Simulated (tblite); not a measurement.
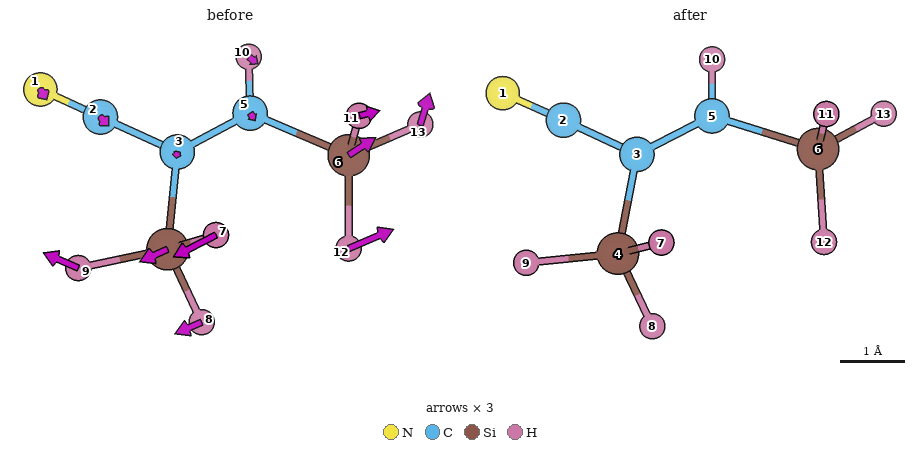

The structure of C$_{3}$H$_{7}$NSi$_{2}$ before (left) and after (right) a relaxation, at one scale. The purple arrows give the displacements, magnified 3 times.

A ball-and-stick model, seen at a tilt.

All numbers below come from GFN2-xTB geometry optimisation, gas phase in tblite 0.8.0. 

Describe what moved and what it gained.

The energy falls by 0.262 eV in 40 geometry steps. The largest move after the best rigid fit is that of H12, 0.27 Å. Largest moves by element: H 0.27 Å, Si 0.18 Å, N 0.08 Å, C 0.08 Å. Some distances before and after: Si4–Si6 3.245 → 3.593 Å, C2–C3 1.469 → 1.408 Å, C3–Si4 1.841 → 1.900 Å, C5–Si6 1.841 → 1.883 Å. Bond angles that change, for instance: Si6–C5–H10 122.9° → 116.1°, C3–C5–Si6 120.3° → 126.6°, H11–Si6–H13 106.0° → 110.2°.

Time and hardware: the GFN2-xTB geometry optimisation behind this (13 atoms in its input) took 0.18 s (wall time) on one thread of Arm Neoverse V2, with a peak memory of 0.18 GiB. The host was shared with other jobs, which can slow a run.
